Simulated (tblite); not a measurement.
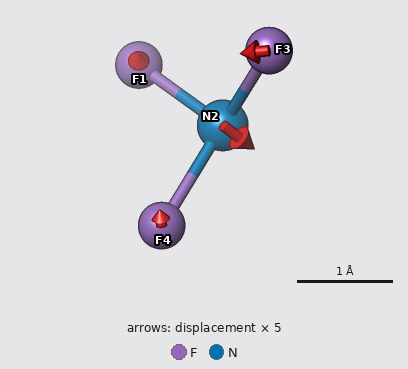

This is a relaxation of NF3. The starting structure is drawn; red arrows show the displacements, 5 times their true length. The two geometries are superimposed by the best rigid fit.

Style: ball-and-stick. Shown from a free direction.

Level of theory: GFN2-xTB geometry optimisation, gas phase in tblite 0.8.0. 

Atoms of which element are displaced furthest, and by how much?

Nitrogen: up to 0.097 Å, against 0.066 Å for fluorine.

What happened in the run?

The atom that moves furthest after the best rigid fit is N2 (0.097 Å). Largest moves by element: N 0.097 Å, F 0.066 Å. Some distances before and after: F1–N2 1.326 → 1.359 Å, N2–F3 1.351 → 1.359 Å. Bond angles that change, for instance: F1–N2–F3 112.2° → 103.2°, F3–N2–F4 108.7° → 103.2°, F1–N2–F4 107.1° → 103.2°. After 8 geometry steps the energy has fallen by 20.9 kJ/mol. The run took 0.02 s on 1 thread of Arm Neoverse V1 (shared host).
